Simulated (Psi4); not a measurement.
Run report: GeHF3, geometry relaxation

System: GeHF3, SMILES [F][GeH]([F])[F].
Method: CAM-B3LYP/6-31G, RKS (Psi4 1.11).

The geometry comes from this level: PBE0-D4/def2-TZVP (4 decimals).

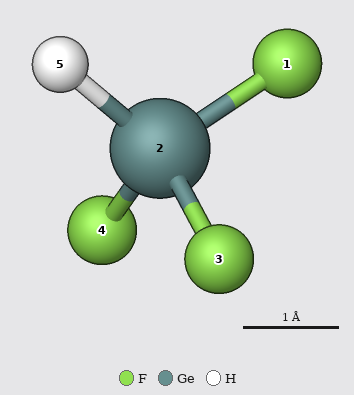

Fig. 1: The structure as given in the input (ball-and-stick view, seen at a tilt; atoms are numbered from 1 in the order of the input). Sticks mark near contacts. Bond lengths as drawn: F–Ge 1.71 Å and Ge–H 1.52 Å.

## Input file (run_ase.py)
```python
import numpy as np
from ase.calculators.psi4 import Psi4
from ase.io import read
from ase.optimize import LBFGS

mol = read('f3geh.sdf')
calc = Psi4(atoms=mol, method='cam-b3lyp', basis='6-31G', memory='1600MB', num_threads=1, charge=0, multiplicity=1, label='f3geh')
calc.psi4.set_options({'df_basis_scf': 'def2-universal-jkfit'})
mol.calc = calc

opt = LBFGS(mol)
done = opt.run(fmax=0.05, steps=60)
print('converged:', done)
for s, p in zip(mol.symbols, mol.positions):
    print(f'{s:2s} {p[0]:12.6f} {p[1]:12.6f} {p[2]:12.6f}')
```

## File f3geh.sdf
```

     RDKit          3D

  5  4  0  0  0  0  0  0  0  0999 V2000
   -0.2498   -0.7341    1.4830 F   0  0  0  0  0  0  0  0  0  0  0  0
    0.0956   -0.0087   -0.0233 Ge  0  0  0  0  0  4  0  0  0  0  0  0
   -0.6731    1.5157   -0.0113 F   0  0  0  0  0  0  0  0  0  0  0  0
   -0.7081   -0.9440   -1.2040 F   0  0  0  0  0  0  0  0  0  0  0  0
    1.5852    0.0973   -0.2857 H   0  0  0  0  0  0  0  0  0  0  0  0
  2  1  1  0
  3  2  1  0
  4  2  1  0
  5  2  1  0
M  END
$$$$
```

Run on 1 thread of Intel Xeon (Granite Rapids), 64 GiB of memory available, shared host.

Command:
```bash
python run_ase.py
```

## What the program printed
```
gradient() will perform analytic gradient computation.

   => Loading Basis Set <=

    Name: 6-31G
    Role: ORBITAL
    Keyword: BASIS

         ---------------------------------------------------------
                                   SCF
                              RKS Reference
                        1 Threads,   1525 MiB Core
         ---------------------------------------------------------

  ==> Geometry <==

    Molecular point group: c1
    Full point group: C1

    Geometry (in Angstrom), charge = 0, multiplicity = 1:

       Center              X                  Y                   Z               Mass
    ------------   -----------------  -----------------  -----------------  -----------------
         F           -0.085251997864    -0.717289412390     1.480793884042    18.998403162730
         GE           0.271237607288     0.019323687020    -0.047912912886    73.921177761000
         F           -0.513586281722     1.565545484455    -0.033734084967    18.998403162730
         F           -0.550054319888    -0.930099006305    -1.244177896439    18.998403162730
         H            1.763124902514     0.125473523160    -0.310225704060     1.007825032230

  Running in c1 symmetry.

  Rotational constants: A =      0.18618  B =      0.18599  C =      0.11539 [cm^-1]
  Rotational constants: A =   5581.38868  B =   5575.76132  C =   3459.16264 [MHz]
  Nuclear repulsion =  326.466652514294140

  Charge       = 0
  Multiplicity = 1
  Electrons    = 60
  Nalpha       = 30
  Nbeta        = 30

  ==> Algorithm <==

  SCF Algorithm Type is DF.
  DIIS enabled.
  MOM disabled.
  Fractional occupation disabled.
  Guess Type is SAD.
  Energy threshold   = 1.00e-08
  Density threshold  = 1.00e-08
  Integral threshold = 1.00e-12

  ==> Primary Basis <==

  Basis Set: 6-31G
    Blend: 6-31G
    Number of shells: 28
    Number of basis functions: 58
    Number of Cartesian functions: 58
    Spherical Harmonics?: false
    Max angular momentum: 2

  ==> DFT Potential <==

   => LibXC <=

    Version 7.1.2

   => Composite Functional: CAM-B3LYP <=

    CAM-B3LYP Hyb-GGA Exchange-Correlation Functional

    Deriv               =              1
    GGA                 =           TRUE
    Meta                =          FALSE

    Exchange Hybrid     =           TRUE
    MP2 Hybrid          =          FALSE

   => Exchange Functionals <=

    0.3500         Becke 88 [omega = 0.3300]
    0.4600   Short-range recipe for B88 functional - erf [omega = 0.3300]

   => Exact (HF) Exchange <=

    0.4600            HF,LR [omega = 0.3300]
    0.1900               HF

   => Correlation Functionals <=

    0.1900   Vosko, Wilk & Nusair (VWN5)
    0.8100   Lee, Yang & Parr

   => LibXC Density Thresholds  <==

    XC_HYB_GGA_XC_CAM_B3LYP:  1.00E-14

   => Molecular Quadrature <=

    Radial Scheme          =       TREUTLER
    Pruning Scheme         =           NONE
    Nuclear Scheme         =       TREUTLER

    Blocking Scheme        =         OCTREE
    BS radius alpha        =              1
    Pruning alpha          =              1
    Radial Points          =             75
    Spherical Points       =            302
    Total Points           =         109315
    Total Blocks           =            882
    Max Points             =            256
    Max Functions          =             56
    Weights Tolerance      =       1.00E-15

   => Loading Basis Set <=

    Name: DEF2-UNIVERSAL-JKFIT
    Role: JKFIT
    Keyword: DF_BASIS_SCF

  ==> Integral Setup <==

  DFHelper Memory: AOs need 0.054 GiB; user supplied 0.990 GiB.
  SCF_SUBTYPE=INCORE selected. In-core MEM_DF algorithm will be used.
  Using in-core AOs.

  ==> MemDFJK: Density-Fitted J/K Matrices <==

    J tasked:                   Yes
    K tasked:                   Yes
    wK tasked:                  Yes
    Omega:                3.300E-01
    Memory [MiB]:              1014
    Algorithm:                 Core
    Schwarz Cutoff:           1E-12
    Mask sparsity (%):       2.4970
    Fitting Condition:        1E-10

   => Auxiliary Basis Set <=

  Basis Set: DEF2-UNIVERSAL-JKFIT
    Blend: DEF2-UNIVERSAL-JKFIT
    Number of shells: 141
    Number of basis functions: 670
    Number of Cartesian functions: 670
    Spherical Harmonics?: false
    Max angular momentum: 5

  Cached 100.0% of DFT collocation blocks in 0.127 [GiB].

  Minimum eigenvalue in the overlap matrix is 7.9631196418E-04.
  Reciprocal condition number of the overlap matrix is 1.7871274239E-04.
    Using symmetric orthogonalization.

  ==> Pre-Iterations <==

  SCF Guess: Superposition of Atomic Densities via on-the-fly atomic UHF (no occupation information).

   -------------------------
    Irrep   Nso     Nmo
   -------------------------
     A         58      58
   -------------------------
    Total      58      58
   -------------------------

  ==> Iterations <==

                           Total Energy        Delta E     RMS |[F,P]|

   @DF-RKS iter SAD: -2373.22727886091025   -2.37323e+03   0.00000e+00
   @DF-RKS iter   1: -2375.71454590893654   -2.48727e+00   4.68154e-02 DIIS/ADIIS
   @DF-RKS iter   2: -2375.80410543863582   -8.95595e-02   5.05695e-02 DIIS/ADIIS
   @DF-RKS iter   3: -2376.86886216795619   -1.06476e+00   1.87638e-03 DIIS/ADIIS
   @DF-RKS iter   4: -2376.86953689282927   -6.74725e-04   1.51153e-03 DIIS/ADIIS
   @DF-RKS iter   5: -2376.87188946498054   -2.35257e-03   8.62162e-05 DIIS
   @DF-RKS iter   6: -2376.87189883396832   -9.36899e-06   6.79356e-06 DIIS
   @DF-RKS iter   7: -2376.87189897333701   -1.39369e-07   8.49727e-07 DIIS
   @DF-RKS iter   8: -2376.87189897748749   -4.15048e-09   4.04381e-07 DIIS
   @DF-RKS iter   9: -2376.87189897766712   -1.79625e-10   2.15997e-07 DIIS
   @DF-RKS iter  10: -2376.87189897772851   -6.13909e-11   1.09150e-08 DIIS
   @DF-RKS iter  11: -2376.87189897772760    9.09495e-13   1.62100e-09 DIIS
  Energy and wave function converged.

  ==> Post-Iterations <==

   Electrons on quadrature grid:
      Ntotal   =   60.0000365808 ; deviation = 3.658e-05

    Orbital Energies [Eh]
    ---------------------

    Doubly Occupied:

       1A   -398.911405     2A    -49.957228     3A    -44.484451
       4A    -44.484449     5A    -44.483388     6A    -24.778369
       7A    -24.778325     8A    -24.778285     9A     -6.408563
      10A     -4.583290    11A     -4.583286    12A     -4.579985
      13A     -1.403662    14A     -1.403643    15A     -1.387487
      16A     -1.382079    17A     -1.382076    18A     -1.282956
      19A     -1.243867    20A     -1.243810    21A     -0.691531
      22A     -0.564770    23A     -0.555248    24A     -0.555205
      25A     -0.497752    26A     -0.497735    27A     -0.487962
      28A     -0.487920    29A     -0.481426    30A     -0.468442

    Virtual:

      31A     -0.003219    32A      0.047196    33A      0.047328
      34A      0.121595    35A      0.149049    36A      0.229957
      37A      0.254852    38A      0.254962    39A      0.938906
      40A      1.160925    41A      1.161125    42A      1.283278
      43A      1.299830    44A      1.300075    45A      1.380544
      46A      1.382886    47A      1.382979    48A      1.422386
      49A      1.627968    50A      1.628171    51A      1.931068
      52A      2.106130    53A      2.773603    54A      2.773654
      55A      2.910669    56A      3.111760    57A      3.111897
      58A     71.955524

    Final Occupation by Irrep:
              A
    DOCC [    30 ]
    NA   [    30 ]
    NB   [    30 ]

  @DF-RKS Final Energy: -2376.87189897772760

   => Energetics <=

    Nuclear Repulsion Energy =            326.4666525142941396
    One-Electron Energy =               -3962.0083913116959593
    Two-Electron Energy =                1344.2317468838152763
    DFT Exchange-Correlation Energy =     -85.5619070641410389
    Empirical Dispersion Energy =           0.0000000000000000
    VV10 Nonlocal Energy =                  0.0000000000000000
    Total Energy =                      -2376.8718989777275965

Computation Completed

Properties will be evaluated at   0.000000,   0.000000,   0.000000 [a0]

Properties computed using the SCF density matrix

 Multipole Moments:

 ------------------------------------------------------------------------------------
     Multipole            Electronic (a.u.)      Nuclear  (a.u.)        Total (a.u.)
 ------------------------------------------------------------------------------------

 L = 1.  Multiply by 2.5417464519 to convert [e a0] to [Debye]
 Dipole X            :          1.0296388            0.1940653            1.2237041
 Dipole Y            :          0.0735605            0.0136913            0.0872518
 Dipole Z            :         -0.1835280           -0.0330736           -0.2166016
 Magnitude           :                                                    1.2457852

 ------------------------------------------------------------------------------------

	total time  =          2 seconds =       0.03 minutes

         ------------------------------------------------------------
                                   SCF GRAD
         ------------------------------------------------------------

  ==> Geometry <==

    Molecular point group: c1
    Full point group: C1

    Geometry (in Angstrom), charge = 0, multiplicity = 1:

       Center              X                  Y                   Z               Mass
    ------------   -----------------  -----------------  -----------------  -----------------
         F           -0.085251997864    -0.717289412390     1.480793884042    18.998403162730
         GE           0.271237607288     0.019323687020    -0.047912912886    73.921177761000
         F           -0.513586281722     1.565545484455    -0.033734084967    18.998403162730
         F           -0.550054319888    -0.930099006305    -1.244177896439    18.998403162730
         H            1.763124902514     0.125473523160    -0.310225704060     1.007825032230

  Nuclear repulsion =  326.466652514294140

  ==> Basis Set <==

  Basis Set: 6-31G
    Blend: 6-31G
    Number of shells: 28
    Number of basis functions: 58
    Number of Cartesian functions: 58
    Spherical Harmonics?: false
    Max angular momentum: 2

  ==> DFJKGrad: Density-Fitted SCF Gradients <==

    Gradient:                    1
    J tasked:                  Yes
    K tasked:                  Yes
    wK tasked:                 Yes
    Omega:               3.300E-01
    Integrals threads:           1
    Memory [MiB]:             1144
    Schwarz Cutoff:          1E-12
    Fitting Condition:       1E-10

   => Auxiliary Basis Set <=

  Basis Set: DEF2-UNIVERSAL-JKFIT
    Blend: DEF2-UNIVERSAL-JKFIT
    Number of shells: 141
    Number of basis functions: 670
    Number of Cartesian functions: 670
    Spherical Harmonics?: false
    Max angular momentum: 5

  ==> DFT Potential <==

   => LibXC <=

    Version 7.1.2

   => Composite Functional: CAM-B3LYP <=

    CAM-B3LYP Hyb-GGA Exchange-Correlation Functional

    Deriv               =              1
    GGA                 =           TRUE
    Meta                =          FALSE

    Exchange Hybrid     =           TRUE
    MP2 Hybrid          =          FALSE

   => Exchange Functionals <=

    0.3500         Becke 88 [omega = 0.3300]
    0.4600   Short-range recipe for B88 functional - erf [omega = 0.3300]

   => Exact (HF) Exchange <=

    0.4600            HF,LR [omega = 0.3300]
    0.1900               HF

   => Correlation Functionals <=

    0.1900   Vosko, Wilk & Nusair (VWN5)
    0.8100   Lee, Yang & Parr

   => LibXC Density Thresholds  <==

    XC_HYB_GGA_XC_CAM_B3LYP:  1.00E-14

   => Molecular Quadrature <=

    Radial Scheme          =       TREUTLER
    Pruning Scheme         =           NONE
    Nuclear Scheme         =       TREUTLER

    Blocking Scheme        =         OCTREE
    BS radius alpha        =              1
    Pruning alpha          =              1
    Radial Points          =             75
    Spherical Points       =            302
    Total Points           =         109315
    Total Blocks           =            882
    Max Points             =            256
    Max Functions          =             56
    Weights Tolerance      =       1.00E-15

  -Total Gradient:
     Atom            X                  Y                   Z
    ------   -----------------  -----------------  -----------------
       1       -0.000225533087    -0.000042616207     0.000435604822
       2        0.000615542922     0.000042871008    -0.000131660883
       3       -0.000741553621     0.000144963899    -0.000077953351
       4       -0.000266974839     0.000125887886     0.000142296675
       5        0.000563013512     0.000050921806    -0.000072387723

	total time  =          1 seconds =       0.02 minutes
```

## Standard output
```
Step     Time          Energy          fmax
LBFGS:    0 00:54:37   -64677.943265        0.986902
LBFGS:    1 00:54:41   -64677.972095        0.280369
LBFGS:    2 00:54:44   -64677.976686        0.186735
LBFGS:    3 00:54:48   -64677.977291        0.098823
LBFGS:    4 00:54:51   -64677.978774        0.039060
converged: True
F     -0.252459    -0.744690     1.503382
Ge     0.104030    -0.008076    -0.025325
F     -0.680793     1.538145    -0.011146
F     -0.717262    -0.957499    -1.221590
H      1.595918     0.098073    -0.287637
```

## Trajectory as extended XYZ (Å, eV, eV/Å), 5 frames, from step=0 to step=4
```
5
Properties=species:S:1:pos:R:3:forces:R:3 step=0 energy=-64677.94379
F    -0.2498   -0.7341    1.4830   -0.1640  -0.3821   0.7779
Ge    0.0956   -0.0087   -0.0233    0.9688   0.0711  -0.1739
F    -0.6731    1.5157   -0.0113   -0.4071   0.8264   0.0006
F    -0.7081   -0.9440   -1.2040   -0.4246  -0.5091  -0.6405
H     1.5852    0.0973   -0.2857    0.0202   0.0014  -0.0034
5
Properties=species:S:1:pos:R:3:forces:R:3 step=1 energy=-64677.97262
F    -0.2579   -0.7400    1.4952   -0.0238  -0.1302   0.2472
Ge    0.1037   -0.0081   -0.0247   -0.0756   0.0016  -0.0020
F    -0.6846    1.5271   -0.0102   -0.0711   0.2608   0.0035
F    -0.7199   -0.9517   -1.2120   -0.0947  -0.1573  -0.2070
H     1.5798    0.0969   -0.2846    0.2610   0.0188  -0.0463
5
Properties=species:S:1:pos:R:3:forces:R:3 step=2 energy=-64677.97721
F    -0.2577   -0.7427    1.5005    0.0134  -0.0414   0.0641
Ge    0.1042   -0.0080   -0.0249   -0.1834  -0.0169   0.0309
F    -0.6856    1.5326   -0.0101    0.0110   0.0916   0.0031
F    -0.7213   -0.9550   -1.2164   -0.0094  -0.0553  -0.0756
H     1.5852    0.0972   -0.2855    0.1677   0.0122  -0.0305
5
Properties=species:S:1:pos:R:3:forces:R:3 step=3 energy=-64677.97782
F    -0.2556   -0.7444    1.5034    0.0176  -0.0093   0.0038
Ge    0.1030   -0.0081   -0.0247   -0.0976  -0.0109   0.0112
F    -0.6840    1.5368   -0.0103    0.0291   0.0175  -0.0007
F    -0.7203   -0.9573   -1.2199    0.0217   0.0016  -0.0119
H     1.5920    0.0978   -0.2866    0.0212   0.0013  -0.0050
5
Properties=species:S:1:pos:R:3:forces:R:3 step=4 energy=-64677.97930
F    -0.2545   -0.7448    1.5041    0.0116   0.0022  -0.0224
Ge    0.1020   -0.0082   -0.0246   -0.0316  -0.0022   0.0068
F    -0.6828    1.5380   -0.0104    0.0381  -0.0075   0.0040
F    -0.7193   -0.9576   -1.2209    0.0137  -0.0065  -0.0073
H     1.5939    0.0980   -0.2869   -0.0290  -0.0026   0.0037
```

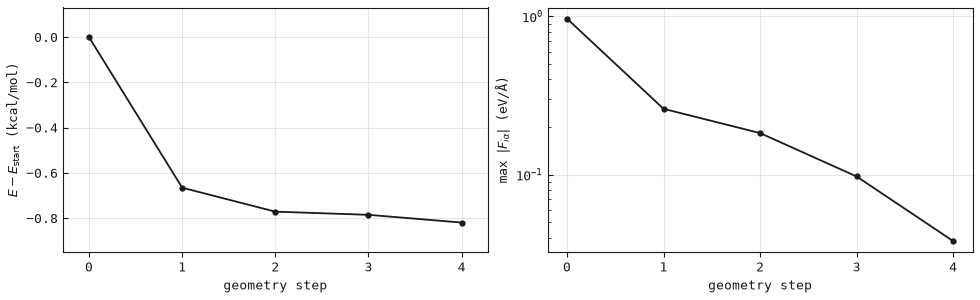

Fig. 2: Progress of the relaxation, step by step (steps are counted from 0).

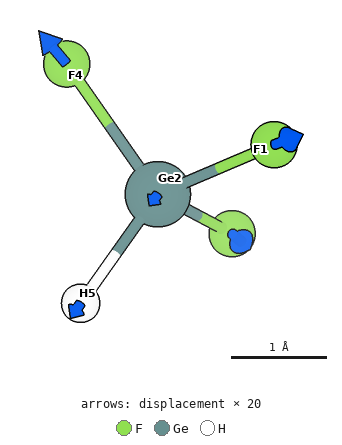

Fig. 3: The starting structure with the displacements as blue arrows, magnified 20 times (ball-and-stick view, seen at a tilt). The two geometries are laid on each other by the best rigid fit. Over 4 geometry steps the energy falls by 0.82 kcal/mol. The largest force component goes from 0.97 to 0.038 eV/Å. The largest moves after the best rigid fit, 0.024 Å, are those of F3 and F4. Largest moves by element: F 0.024 Å, H 0.011 Å, Ge 0.009 Å. Distances before and after: F1–Ge2 1.707 → 1.734 Å. (Atoms are counted from 1 in the order of the input.)

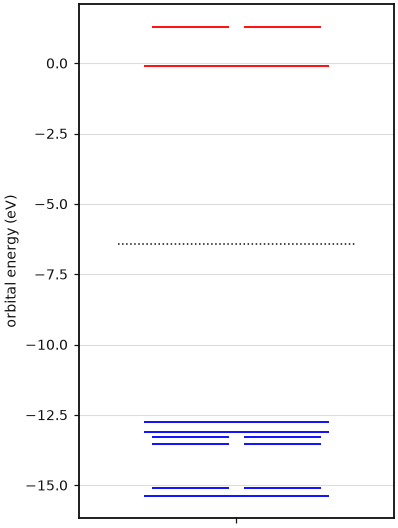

Fig. 4: Orbital energies near the frontier; the dotted line parts filled from empty levels, and levels within 0.02 eV of each other stand side by side. Highest filled −12.75 eV, lowest empty −0.09 eV, 12.66 eV apart.

## Results in brief

| quantity | value |
| --- | --- |
| outcome | converged |
| total energy | −2376.871899 hartree |
| basis functions | 58 |
| HOMO | −12.75 eV |
| LUMO | −0.09 eV |
| dipole moment | 3.17 D |
| wall time | 20 s |
| peak memory | 0.51 GiB |
